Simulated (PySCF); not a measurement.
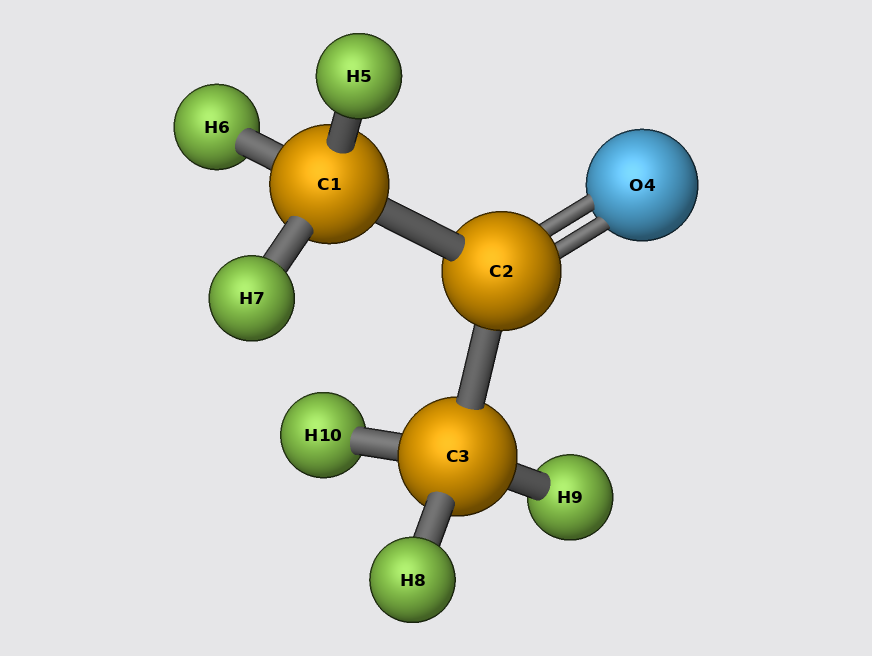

The questions are on isotropic NMR shieldings of the C atoms. Geometry: a frame of a GFN2-xTB molecular-dynamics simulation, not a minimum. Properties computed with GIAO PBE0/pcSseg-1 NMR shielding, non-relativistic, gas phase (PySCF 2.14.0).

List the isotropic NMR shieldings of the C atoms.

```
atom  σ (ppm)
  C1    158.5
  C2    −13.5
  C3    154.4
```

Time and hardware: the PBE0/pcSseg-1 NMR shielding run behind this (10 atoms in its input) took 8 s on one thread of Arm Neoverse N1, with a peak memory of 0.48 GiB. The host was shared with other jobs, which can slow a run.
